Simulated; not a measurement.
# Run report: CH5FOSi, molecular dynamics (part 1 of 2)

The run: molecular dynamics of CH5FOSi. Method and program: RKS BLYP-D4/def2-SVP.

It belongs to a series of runs on one base structure; here: dynamics from the start. Figures and captions count atoms from 1; the log counts them from 0 in places.

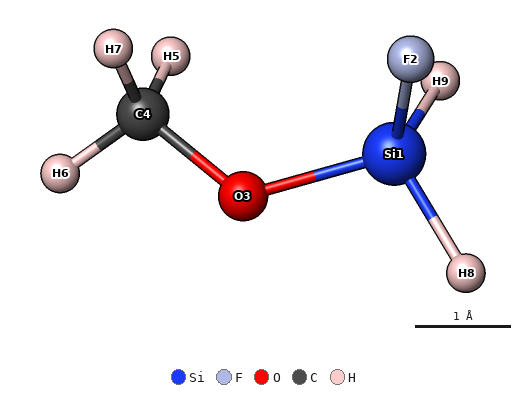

**Figure 1.** The structure as given in the input (ball-and-stick view, seen at a tilt; atoms are numbered from 1 in the order of the input). Bond lengths as drawn: C–H 1.11 Å, C–O 1.43 Å, F–Si 1.64 Å, H–Si 1.49 to 1.50 Å and O–Si 1.66 Å.

Input file
```yaml
crystal:
  periodic: [false, false, false]
  atoms:
    - { symbol: Si, position_ang: [-0.026586, -0.002911, -0.058967] }
    - { symbol: F, position_ang: [0.043116, -0.193981, 1.569014] }
    - { symbol: O, position_ang: [1.499895, -0.013793, -0.719215] }
    - { symbol: C, position_ang: [2.351779, -1.156656, -0.813685] }
    - { symbol: H, position_ang: [1.808823, -2.052186, -1.193521] }
    - { symbol: H, position_ang: [3.174052, -0.924017, -1.519298] }
    - { symbol: H, position_ang: [2.797617, -1.411461, 0.172513] }
    - { symbol: H, position_ang: [-0.597375, 1.339034, -0.356716] }
    - { symbol: H, position_ang: [-0.841521, -1.147328, -0.582425] }
basis:
  gaussian: { orbitals: def2-SVP }
hamiltonian:
  xc: blyp
  dispersion: d4
md:
  timestep: 0.25
  n_steps: 150
  ensemble: nvt_langevin
  temperature: 1000.0
  initial_velocities: maxwell_boltzmann
  seed: 83394
  friction: 0.01
  temperature_schedule:
    - { n_steps: 37, end_temperature: 1000.0 }
    - { n_steps: 113, end_temperature: 10.0 }
```

Hardware: 1 thread of Intel Xeon (Granite Rapids), 32 GiB of memory available, shared host.

Launch command:
```bash
dft run input.yaml --threads 1 --pin off --max-ram 2048MiB --backend cpu --events-out ev --progress --plain --runs-dir out
```

Log
```
Engine: dft, x86_64-unknown-linux-gnu
Functional definition: BLYP
  parameter beta = 0.0042
  parameter a = 0.04918
  parameter b = 0.132
  parameter c = 0.2533
  parameter d = 0.349
  exchange = b88_x(beta = beta)
  correlation = lyp_c(a = a, b = b, c = c, d = d)
935 factors; their error is unknown
mean field evaluation 1: about -13746.3921 eV, gradient 6.1e1 eV
mean field evaluation 2: about -13718.9645 eV, gradient 1.3e2 eV
mean field evaluation 4: about -13753.5854 eV, gradient 1.0e1 eV
mean field evaluation 8: about -13753.7690 eV, gradient 1.3e-1 eV
mean field evaluation 16: about -13753.7112 eV, gradient 2.3e-5 eV
mean field -13753.71115230 eV, -505.4395622469 hartree, gradient 2.3e-5 eV, S^2 0.000000; 0 other end points of the search recorded, 0 dependent functions left out
the calculation of the forces begins
reference -13753.71145640 eV, -505.4395734221 hartree; 21, 21 occupied and 64, 64 virtual orbitals, 935 factors
md step     0: t =     0.00 fs  T =   888.9 K (target 1000.0 K)  F+E_penalty+E_count = -13754.02363443 eV  E_kin = 1.034080 eV  (26 SCF iters)
these checks for a lower state are left out or cut short: starts, cluster_reference, orbital_swaps, neighbouring_geometries, increment
935 factors; their error is unknown
mean field -13753.70643907 eV, -505.4393890386 hartree, gradient 1.4e-5 eV, S^2 0.000000; 0 other end points of the search recorded, 0 dependent functions left out
the calculation of the forces begins
reference -13753.70674345 eV, -505.4394002244 hartree; 21, 21 occupied and 64, 64 virtual orbitals, 935 factors
md step     1: t =     0.25 fs  T =   849.9 K (target 1000.0 K)  F+E_penalty+E_count = -13754.01895812 eV  E_kin = 0.988732 eV  (30 SCF iters)
[... from here on the SCF iterations and repeated set-up lines of each step are left out, up to the last step ...]
md step     2: t =     0.50 fs  T =   850.5 K (target 1000.0 K)  F+E_penalty+E_count = -13754.00551337 eV  E_kin = 0.989476 eV  (29 SCF iters)
md step     3: t =     0.75 fs  T =   875.0 K (target 1000.0 K)  F+E_penalty+E_count = -13753.98350892 eV  E_kin = 1.017948 eV  (30 SCF iters)
md step     4: t =     1.00 fs  T =   884.5 K (target 1000.0 K)  F+E_penalty+E_count = -13753.95312515 eV  E_kin = 1.028965 eV  (29 SCF iters)
md step     5: t =     1.25 fs  T =   853.7 K (target 1000.0 K)  F+E_penalty+E_count = -13753.91501169 eV  E_kin = 0.993103 eV  (28 SCF iters)
md step     6: t =     1.50 fs  T =   781.7 K (target 1000.0 K)  F+E_penalty+E_count = -13753.87230338 eV  E_kin = 0.909342 eV  (28 SCF iters)
md step     7: t =     1.75 fs  T =   759.1 K (target 1000.0 K)  F+E_penalty+E_count = -13753.82721828 eV  E_kin = 0.883135 eV  (29 SCF iters)
md step     8: t =     2.00 fs  T =   736.0 K (target 1000.0 K)  F+E_penalty+E_count = -13753.78013661 eV  E_kin = 0.856222 eV  (28 SCF iters)
md step     9: t =     2.25 fs  T =   707.9 K (target 1000.0 K)  F+E_penalty+E_count = -13753.73254449 eV  E_kin = 0.823580 eV  (28 SCF iters)
md step    10: t =     2.50 fs  T =   705.4 K (target 1000.0 K)  F+E_penalty+E_count = -13753.68726718 eV  E_kin = 0.820615 eV  (28 SCF iters)
md step    11: t =     2.75 fs  T =   672.7 K (target 1000.0 K)  F+E_penalty+E_count = -13753.64644812 eV  E_kin = 0.782628 eV  (28 SCF iters)
md step    12: t =     3.00 fs  T =   673.4 K (target 1000.0 K)  F+E_penalty+E_count = -13753.61085079 eV  E_kin = 0.783379 eV  (30 SCF iters)
md step    13: t =     3.25 fs  T =   656.2 K (target 1000.0 K)  F+E_penalty+E_count = -13753.58157742 eV  E_kin = 0.763435 eV  (29 SCF iters)
md step    14: t =     3.50 fs  T =   627.9 K (target 1000.0 K)  F+E_penalty+E_count = -13753.55801359 eV  E_kin = 0.730473 eV  (29 SCF iters)
md step    15: t =     3.75 fs  T =   595.7 K (target 1000.0 K)  F+E_penalty+E_count = -13753.54097181 eV  E_kin = 0.693040 eV  (29 SCF iters)
md step    16: t =     4.00 fs  T =   591.1 K (target 1000.0 K)  F+E_penalty+E_count = -13753.53009338 eV  E_kin = 0.687695 eV  (30 SCF iters)
md step    17: t =     4.25 fs  T =   561.1 K (target 1000.0 K)  F+E_penalty+E_count = -13753.52199993 eV  E_kin = 0.652699 eV  (30 SCF iters)
md step    18: t =     4.50 fs  T =   541.9 K (target 1000.0 K)  F+E_penalty+E_count = -13753.51578554 eV  E_kin = 0.630375 eV  (26 SCF iters)
md step    19: t =     4.75 fs  T =   568.8 K (target 1000.0 K)  F+E_penalty+E_count = -13753.51128090 eV  E_kin = 0.661702 eV  (29 SCF iters)
md step    20: t =     5.00 fs  T =   591.8 K (target 1000.0 K)  F+E_penalty+E_count = -13753.50768106 eV  E_kin = 0.688464 eV  (30 SCF iters)
md step    21: t =     5.25 fs  T =   614.9 K (target 1000.0 K)  F+E_penalty+E_count = -13753.50374247 eV  E_kin = 0.715310 eV  (29 SCF iters)
md step    22: t =     5.50 fs  T =   630.7 K (target 1000.0 K)  F+E_penalty+E_count = -13753.49802284 eV  E_kin = 0.733741 eV  (30 SCF iters)
md step    23: t =     5.75 fs  T =   628.4 K (target 1000.0 K)  F+E_penalty+E_count = -13753.48965333 eV  E_kin = 0.731046 eV  (30 SCF iters)
md step    24: t =     6.00 fs  T =   619.0 K (target 1000.0 K)  F+E_penalty+E_count = -13753.47782386 eV  E_kin = 0.720131 eV  (29 SCF iters)
md step    25: t =     6.25 fs  T =   632.6 K (target 1000.0 K)  F+E_penalty+E_count = -13753.46360289 eV  E_kin = 0.735923 eV  (29 SCF iters)
md step    26: t =     6.50 fs  T =   638.8 K (target 1000.0 K)  F+E_penalty+E_count = -13753.44729931 eV  E_kin = 0.743144 eV  (29 SCF iters)
md step    27: t =     6.75 fs  T =   653.6 K (target 1000.0 K)  F+E_penalty+E_count = -13753.42992004 eV  E_kin = 0.760360 eV  (30 SCF iters)
md step    28: t =     7.00 fs  T =   630.0 K (target 1000.0 K)  F+E_penalty+E_count = -13753.41319013 eV  E_kin = 0.732902 eV  (29 SCF iters)
md step    29: t =     7.25 fs  T =   607.9 K (target 1000.0 K)  F+E_penalty+E_count = -13753.39804879 eV  E_kin = 0.707239 eV  (29 SCF iters)
md step    30: t =     7.50 fs  T =   613.4 K (target 1000.0 K)  F+E_penalty+E_count = -13753.38420211 eV  E_kin = 0.713537 eV  (29 SCF iters)
md step    31: t =     7.75 fs  T =   570.8 K (target 1000.0 K)  F+E_penalty+E_count = -13753.37294051 eV  E_kin = 0.664020 eV  (29 SCF iters)
md step    32: t =     8.00 fs  T =   544.8 K (target 1000.0 K)  F+E_penalty+E_count = -13753.36552183 eV  E_kin = 0.633838 eV  (29 SCF iters)
md step    33: t =     8.25 fs  T =   567.9 K (target 1000.0 K)  F+E_penalty+E_count = -13753.35981490 eV  E_kin = 0.660690 eV  (29 SCF iters)
md step    34: t =     8.50 fs  T =   582.6 K (target 1000.0 K)  F+E_penalty+E_count = -13753.35668186 eV  E_kin = 0.677808 eV  (29 SCF iters)
md step    35: t =     8.75 fs  T =   545.9 K (target 1000.0 K)  F+E_penalty+E_count = -13753.35726391 eV  E_kin = 0.635069 eV  (30 SCF iters)
md step    36: t =     9.00 fs  T =   535.0 K (target 1000.0 K)  F+E_penalty+E_count = -13753.36005081 eV  E_kin = 0.622366 eV  (26 SCF iters)
md step    37: t =     9.25 fs  T =   539.4 K (target 1000.0 K)  F+E_penalty+E_count = -13753.36423302 eV  E_kin = 0.627521 eV  (29 SCF iters)
md step    38: t =     9.50 fs  T =   550.2 K (target 995.6 K)  F+E_penalty+E_count = -13753.36997481 eV  E_kin = 0.640104 eV  (29 SCF iters)
md step    39: t =     9.75 fs  T =   536.1 K (target 986.9 K)  F+E_penalty+E_count = -13753.37886524 eV  E_kin = 0.623643 eV  (29 SCF iters)
md step    40: t =    10.00 fs  T =   556.4 K (target 978.1 K)  F+E_penalty+E_count = -13753.39089818 eV  E_kin = 0.647228 eV  (29 SCF iters)
md step    41: t =    10.25 fs  T =   574.8 K (target 969.3 K)  F+E_penalty+E_count = -13753.40376285 eV  E_kin = 0.668712 eV  (29 SCF iters)
md step    42: t =    10.50 fs  T =   605.3 K (target 960.6 K)  F+E_penalty+E_count = -13753.41660518 eV  E_kin = 0.704199 eV  (29 SCF iters)
md step    43: t =    10.75 fs  T =   598.2 K (target 951.8 K)  F+E_penalty+E_count = -13753.42845073 eV  E_kin = 0.695878 eV  (30 SCF iters)
md step    44: t =    11.00 fs  T =   600.9 K (target 943.1 K)  F+E_penalty+E_count = -13753.43924806 eV  E_kin = 0.699017 eV  (30 SCF iters)
md step    45: t =    11.25 fs  T =   647.9 K (target 934.3 K)  F+E_penalty+E_count = -13753.45039041 eV  E_kin = 0.753777 eV  (30 SCF iters)
md step    46: t =    11.50 fs  T =   683.9 K (target 925.5 K)  F+E_penalty+E_count = -13753.46083880 eV  E_kin = 0.795634 eV  (30 SCF iters)
md step    47: t =    11.75 fs  T =   733.4 K (target 916.8 K)  F+E_penalty+E_count = -13753.46791378 eV  E_kin = 0.853227 eV  (29 SCF iters)
md step    48: t =    12.00 fs  T =   707.9 K (target 908.0 K)  F+E_penalty+E_count = -13753.46985124 eV  E_kin = 0.823490 eV  (30 SCF iters)
md step    49: t =    12.25 fs  T =   692.2 K (target 899.2 K)  F+E_penalty+E_count = -13753.46971968 eV  E_kin = 0.805301 eV  (29 SCF iters)
md step    50: t =    12.50 fs  T =   709.2 K (target 890.5 K)  F+E_penalty+E_count = -13753.46796821 eV  E_kin = 0.824986 eV  (29 SCF iters)
md step    51: t =    12.75 fs  T =   704.6 K (target 881.7 K)  F+E_penalty+E_count = -13753.46290933 eV  E_kin = 0.819653 eV  (30 SCF iters)
md step    52: t =    13.00 fs  T =   702.8 K (target 873.0 K)  F+E_penalty+E_count = -13753.45492805 eV  E_kin = 0.817548 eV  (29 SCF iters)
md step    53: t =    13.25 fs  T =   714.4 K (target 864.2 K)  F+E_penalty+E_count = -13753.44589992 eV  E_kin = 0.831093 eV  (30 SCF iters)
md step    54: t =    13.50 fs  T =   711.7 K (target 855.4 K)  F+E_penalty+E_count = -13753.43714808 eV  E_kin = 0.827900 eV  (28 SCF iters)
md step    55: t =    13.75 fs  T =   711.1 K (target 846.7 K)  F+E_penalty+E_count = -13753.42893036 eV  E_kin = 0.827208 eV  (30 SCF iters)
md step    56: t =    14.00 fs  T =   708.5 K (target 837.9 K)  F+E_penalty+E_count = -13753.42475365 eV  E_kin = 0.824185 eV  (30 SCF iters)
md step    57: t =    14.25 fs  T =   706.5 K (target 829.2 K)  F+E_penalty+E_count = -13753.42441849 eV  E_kin = 0.821852 eV  (30 SCF iters)
md step    58: t =    14.50 fs  T =   701.8 K (target 820.4 K)  F+E_penalty+E_count = -13753.42471805 eV  E_kin = 0.816477 eV  (30 SCF iters)
md step    59: t =    14.75 fs  T =   684.2 K (target 811.6 K)  F+E_penalty+E_count = -13753.42559823 eV  E_kin = 0.795904 eV  (30 SCF iters)
md step    60: t =    15.00 fs  T =   671.9 K (target 802.9 K)  F+E_penalty+E_count = -13753.42719180 eV  E_kin = 0.781658 eV  (30 SCF iters)
md step    61: t =    15.25 fs  T =   671.5 K (target 794.1 K)  F+E_penalty+E_count = -13753.42826310 eV  E_kin = 0.781187 eV  (30 SCF iters)
md step    62: t =    15.50 fs  T =   689.2 K (target 785.4 K)  F+E_penalty+E_count = -13753.42853984 eV  E_kin = 0.801782 eV  (30 SCF iters)
md step    63: t =    15.75 fs  T =   680.7 K (target 776.6 K)  F+E_penalty+E_count = -13753.42783566 eV  E_kin = 0.791880 eV  (30 SCF iters)
md step    64: t =    16.00 fs  T =   713.0 K (target 767.8 K)  F+E_penalty+E_count = -13753.42613952 eV  E_kin = 0.829472 eV  (30 SCF iters)
md step    65: t =    16.25 fs  T =   689.0 K (target 759.1 K)  F+E_penalty+E_count = -13753.42246255 eV  E_kin = 0.801556 eV  (30 SCF iters)
md step    66: t =    16.50 fs  T =   718.1 K (target 750.3 K)  F+E_penalty+E_count = -13753.41520522 eV  E_kin = 0.835394 eV  (30 SCF iters)
md step    67: t =    16.75 fs  T =   703.7 K (target 741.5 K)  F+E_penalty+E_count = -13753.40361729 eV  E_kin = 0.818675 eV  (30 SCF iters)
md step    68: t =    17.00 fs  T =   694.4 K (target 732.8 K)  F+E_penalty+E_count = -13753.38766321 eV  E_kin = 0.807801 eV  (30 SCF iters)
md step    69: t =    17.25 fs  T =   683.6 K (target 724.0 K)  F+E_penalty+E_count = -13753.36762705 eV  E_kin = 0.795240 eV  (30 SCF iters)
md step    70: t =    17.50 fs  T =   666.1 K (target 715.3 K)  F+E_penalty+E_count = -13753.34519764 eV  E_kin = 0.774950 eV  (30 SCF iters)
md step    71: t =    17.75 fs  T =   637.9 K (target 706.5 K)  F+E_penalty+E_count = -13753.32261704 eV  E_kin = 0.742066 eV  (30 SCF iters)
md step    72: t =    18.00 fs  T =   634.1 K (target 697.7 K)  F+E_penalty+E_count = -13753.29897030 eV  E_kin = 0.737726 eV  (30 SCF iters)
md step    73: t =    18.25 fs  T =   633.3 K (target 689.0 K)  F+E_penalty+E_count = -13753.27505004 eV  E_kin = 0.736709 eV  (28 SCF iters)
md step    74: t =    18.50 fs  T =   598.1 K (target 680.2 K)  F+E_penalty+E_count = -13753.25332079 eV  E_kin = 0.695845 eV  (30 SCF iters)
md step    75: t =    18.75 fs  T =   578.8 K (target 671.5 K)  F+E_penalty+E_count = -13753.23527551 eV  E_kin = 0.673336 eV  (30 SCF iters)
md step    76: t =    19.00 fs  T =   574.3 K (target 662.7 K)  F+E_penalty+E_count = -13753.22396280 eV  E_kin = 0.668087 eV  (30 SCF iters)
md step    77: t =    19.25 fs  T =   570.4 K (target 653.9 K)  F+E_penalty+E_count = -13753.21883510 eV  E_kin = 0.663594 eV  (30 SCF iters)
md step    78: t =    19.50 fs  T =   547.7 K (target 645.2 K)  F+E_penalty+E_count = -13753.21803230 eV  E_kin = 0.637123 eV  (30 SCF iters)
md step    79: t =    19.75 fs  T =   551.9 K (target 636.4 K)  F+E_penalty+E_count = -13753.22251515 eV  E_kin = 0.642102 eV  (30 SCF iters)
md step    80: t =    20.00 fs  T =   578.2 K (target 627.7 K)  F+E_penalty+E_count = -13753.23477151 eV  E_kin = 0.672692 eV  (31 SCF iters)
md step    81: t =    20.25 fs  T =   614.3 K (target 618.9 K)  F+E_penalty+E_count = -13753.25543451 eV  E_kin = 0.714599 eV  (31 SCF iters)
md step    82: t =    20.50 fs  T =   616.7 K (target 610.1 K)  F+E_penalty+E_count = -13753.28243837 eV  E_kin = 0.717484 eV  (31 SCF iters)
md step    83: t =    20.75 fs  T =   660.9 K (target 601.4 K)  F+E_penalty+E_count = -13753.31459680 eV  E_kin = 0.768872 eV  (30 SCF iters)
md step    84: t =    21.00 fs  T =   710.9 K (target 592.6 K)  F+E_penalty+E_count = -13753.35115442 eV  E_kin = 0.827053 eV  (30 SCF iters)
md step    85: t =    21.25 fs  T =   715.2 K (target 583.8 K)  F+E_penalty+E_count = -13753.39125557 eV  E_kin = 0.831983 eV  (30 SCF iters)
md step    86: t =    21.50 fs  T =   740.9 K (target 575.1 K)  F+E_penalty+E_count = -13753.43344025 eV  E_kin = 0.861868 eV  (31 SCF iters)
md step    87: t =    21.75 fs  T =   762.0 K (target 566.3 K)  F+E_penalty+E_count = -13753.47528228 eV  E_kin = 0.886487 eV  (30 SCF iters)
md step    88: t =    22.00 fs  T =   798.7 K (target 557.6 K)  F+E_penalty+E_count = -13753.51605002 eV  E_kin = 0.929107 eV  (30 SCF iters)
md step    89: t =    22.25 fs  T =   824.1 K (target 548.8 K)  F+E_penalty+E_count = -13753.55492146 eV  E_kin = 0.958756 eV  (30 SCF iters)
md step    90: t =    22.50 fs  T =   845.3 K (target 540.0 K)  F+E_penalty+E_count = -13753.59068856 eV  E_kin = 0.983383 eV  (31 SCF iters)
md step    91: t =    22.75 fs  T =   898.5 K (target 531.3 K)  F+E_penalty+E_count = -13753.62306878 eV  E_kin = 1.045230 eV  (30 SCF iters)
md step    92: t =    23.00 fs  T =   911.3 K (target 522.5 K)  F+E_penalty+E_count = -13753.65052420 eV  E_kin = 1.060120 eV  (27 SCF iters)
md step    93: t =    23.25 fs  T =   920.5 K (target 513.8 K)  F+E_penalty+E_count = -13753.67126758 eV  E_kin = 1.070811 eV  (30 SCF iters)
md step    94: t =    23.50 fs  T =   918.2 K (target 505.0 K)  F+E_penalty+E_count = -13753.68482804 eV  E_kin = 1.068237 eV  (30 SCF iters)
md step    95: t =    23.75 fs  T =   940.3 K (target 496.2 K)  F+E_penalty+E_count = -13753.69074977 eV  E_kin = 1.093894 eV  (30 SCF iters)
md step    96: t =    24.00 fs  T =   934.1 K (target 487.5 K)  F+E_penalty+E_count = -13753.68853264 eV  E_kin = 1.086731 eV  (30 SCF iters)
md step    97: t =    24.25 fs  T =   923.9 K (target 478.7 K)  F+E_penalty+E_count = -13753.67768286 eV  E_kin = 1.074783 eV  (30 SCF iters)
md step    98: t =    24.50 fs  T =   909.2 K (target 470.0 K)  F+E_penalty+E_count = -13753.65666920 eV  E_kin = 1.057688 eV  (30 SCF iters)
md step    99: t =    24.75 fs  T =   861.0 K (target 461.2 K)  F+E_penalty+E_count = -13753.62566243 eV  E_kin = 1.001635 eV  (30 SCF iters)
md step   100: t =    25.00 fs  T =   831.8 K (target 452.4 K)  F+E_penalty+E_count = -13753.58458241 eV  E_kin = 0.967687 eV  (30 SCF iters)
md step   101: t =    25.25 fs  T =   821.9 K (target 443.7 K)  F+E_penalty+E_count = -13753.53504297 eV  E_kin = 0.956199 eV  (30 SCF iters)
md step   102: t =    25.50 fs  T =   768.7 K (target 434.9 K)  F+E_penalty+E_count = -13753.48272175 eV  E_kin = 0.894269 eV  (30 SCF iters)
md step   103: t =    25.75 fs  T =   739.0 K (target 426.2 K)  F+E_penalty+E_count = -13753.43167294 eV  E_kin = 0.859736 eV  (30 SCF iters)
md step   104: t =    26.00 fs  T =   678.2 K (target 417.4 K)  F+E_penalty+E_count = -13753.38573550 eV  E_kin = 0.789023 eV  (30 SCF iters)
md step   105: t =    26.25 fs  T =   636.3 K (target 408.6 K)  F+E_penalty+E_count = -13753.34888833 eV  E_kin = 0.740266 eV  (30 SCF iters)
md step   106: t =    26.50 fs  T =   610.1 K (target 399.9 K)  F+E_penalty+E_count = -13753.32405140 eV  E_kin = 0.709699 eV  (30 SCF iters)
md step   107: t =    26.75 fs  T =   593.7 K (target 391.1 K)  F+E_penalty+E_count = -13753.31353087 eV  E_kin = 0.690653 eV  (30 SCF iters)
md step   108: t =    27.00 fs  T =   606.6 K (target 382.3 K)  F+E_penalty+E_count = -13753.31646112 eV  E_kin = 0.705631 eV  (30 SCF iters)
md step   109: t =    27.25 fs  T =   596.8 K (target 373.6 K)  F+E_penalty+E_count = -13753.32975978 eV  E_kin = 0.694259 eV  (30 SCF iters)
md step   110: t =    27.50 fs  T =   608.0 K (target 364.8 K)  F+E_penalty+E_count = -13753.34996775 eV  E_kin = 0.707328 eV  (27 SCF iters)
md step   111: t =    27.75 fs  T =   598.5 K (target 356.1 K)  F+E_penalty+E_count = -13753.37292094 eV  E_kin = 0.696302 eV  (30 SCF iters)
md step   112: t =    28.00 fs  T =   618.7 K (target 347.3 K)  F+E_penalty+E_count = -13753.39586080 eV  E_kin = 0.719812 eV  (30 SCF iters)
md step   113: t =    28.25 fs  T =   629.0 K (target 338.5 K)  F+E_penalty+E_count = -13753.41698579 eV  E_kin = 0.731791 eV  (30 SCF iters)
md step   114: t =    28.50 fs  T =   642.9 K (target 329.8 K)  F+E_penalty+E_count = -13753.43360124 eV  E_kin = 0.747921 eV  (30 SCF iters)
md step   115: t =    28.75 fs  T =   642.7 K (target 321.0 K)  F+E_penalty+E_count = -13753.44310330 eV  E_kin = 0.747731 eV  (30 SCF iters)
md step   116: t =    29.00 fs  T =   640.9 K (target 312.3 K)  F+E_penalty+E_count = -13753.44473575 eV  E_kin = 0.745603 eV  (30 SCF iters)
```

The BLYP-D4/def2-SVP dynamics run behind this (9 atoms in its input) needed 2.8 min of wall time on one thread of Intel Xeon 6975P-C (Granite Rapids). The machine was shared, and the program was a development build.
